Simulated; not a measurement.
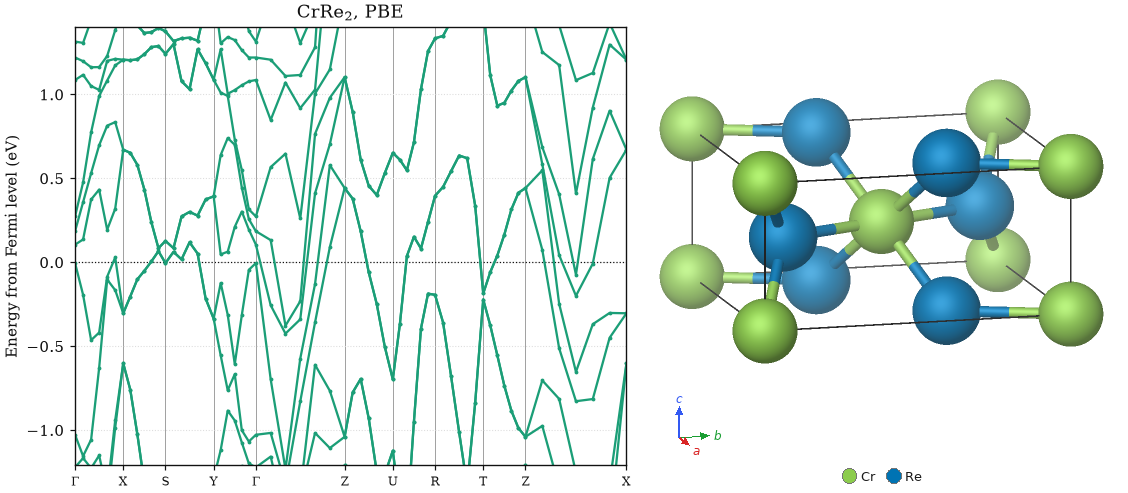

Band structure, beside the structure. Energies are counted from the Fermi level. The path runs straight from each named point to the next. The path has few k points, so lines between them are rough.

System: CrRe₂, space group Pnnm, 6 atoms in the cell, a structure borrowed from another compound.

```cif
data_structure
_symmetry_space_group_name_H-M 'Pnnm'
_symmetry_Int_Tables_number 58
_cell_length_a 4.9676
_cell_length_b 5.6651
_cell_length_c 2.6962
_cell_angle_alpha 90.000
_cell_angle_beta 90.000
_cell_angle_gamma 90.000
_cell_volume 75.88
loop_
_atom_site_label
_atom_site_type_symbol
_atom_site_symmetry_multiplicity
_atom_site_Wyckoff_symbol
_atom_site_fract_x
_atom_site_fract_y
_atom_site_fract_z
_atom_site_occupancy
Cr1 Cr 2 a 0.00000 0.00000 0.00000 1
Re1 Re 4 g 0.17640 0.36380 0.00000 1
```

Level of theory: DFT with PBE, PAW plane waves, no spin polarisation, 7×6×12 k mesh, 420 eV cutoff.

**Is there a gap at the Fermi level?**

A metal: bands cross the Fermi level along this path.

**Which levels at U lie nearest to the Fermi level?**

At U the nearest levels lie 0.70 eV below and 0.65 eV above the Fermi level.

The run has no spin polarisation, so a magnetic state may lie lower. The structure was built from a prototype or by substitution, so it need not be a known phase. The atoms aren't at rest in this cell (largest force 2.3 eV/Å), so the relaxed material can differ. The cell is at 83 GPa in this functional. Spin-orbit coupling is left out, which matters for Re.

Run time: the run behind this (6 atoms in its input) needed 2.4 min of wall time on one thread (processor not recorded). The program was a development build.
